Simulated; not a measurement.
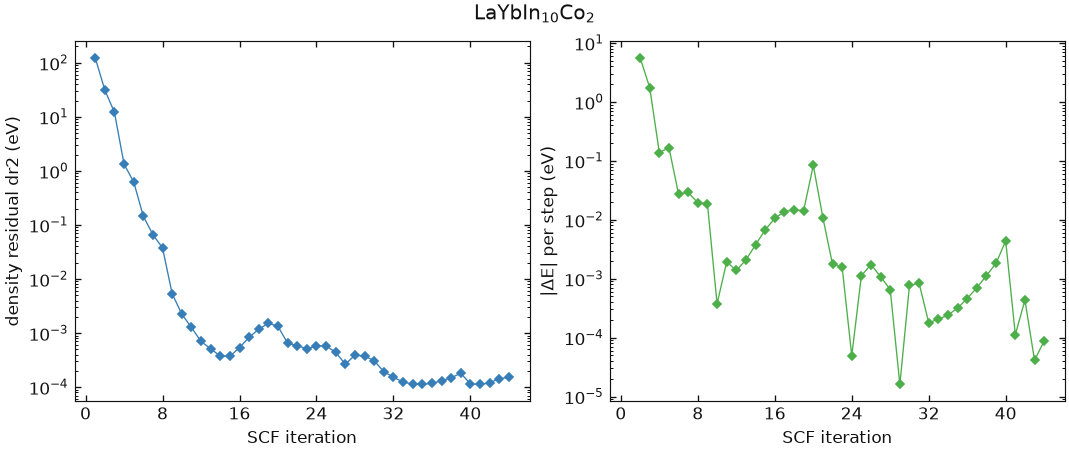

The plot shows the SCF iterations of a calculation: density residual dr2, step-to-step change of the Harris–Foulkes energy. dr2 is the charge part; the magnetisation has a residual of its own.

System: LaYbIn10Co2 (28 atoms in the cell).
Method: DFT r2SCAN, scalar-relativistic, plane waves, PAW; cutoff 500 eV, 1×1×1 k-mesh, Gaussian smearing of 0.05 eV, collinear spins.

Q: Did the calculation converge?

A: It was still iterating, at step 44, when the time limit ended it. The residual stalls around 2 × 10⁻⁴ from about step 27 on.

The r2SCAN single point behind this was stopped at its time limit after 80 s of wall time on 8 threads of Arm Neoverse V1. Shared host; development build.
